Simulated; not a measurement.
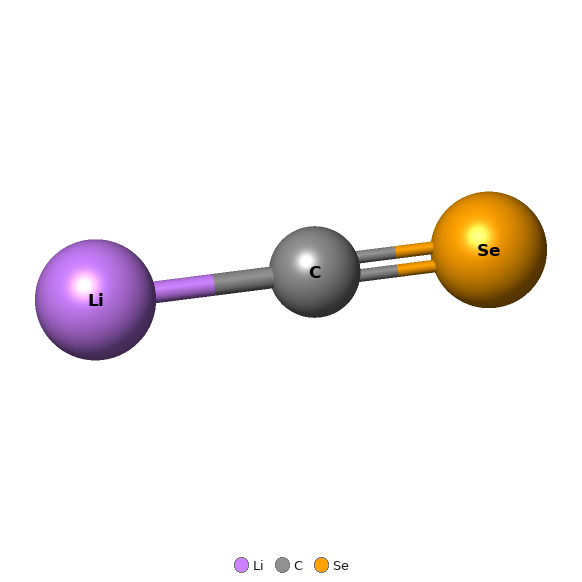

The species has charge +1 and is a spin singlet. Computed geometry: PBE0-D4/def2-TZVP optimisation. No frequency run is at hand to confirm it as a minimum. Level of theory: RKS PBE0-D4/def2-TZVPP.

What does the calculation give?

The species is CLiSe⁺ (`[Li][C+]=[Se]`).
- HOMO energy (Kohn–Sham orbital): −14.27 eV
- LUMO energy (Kohn–Sham orbital): −7.53 eV
- HOMO–LUMO gap: 6.74 eV

Run time: the PBE0-D4/def2-TZVPP run behind this (3 atoms in its input) needed 0.55 s of wall time on 2 threads of Intel Xeon 6975P-C. The host was shared with other jobs. The program was a development build.
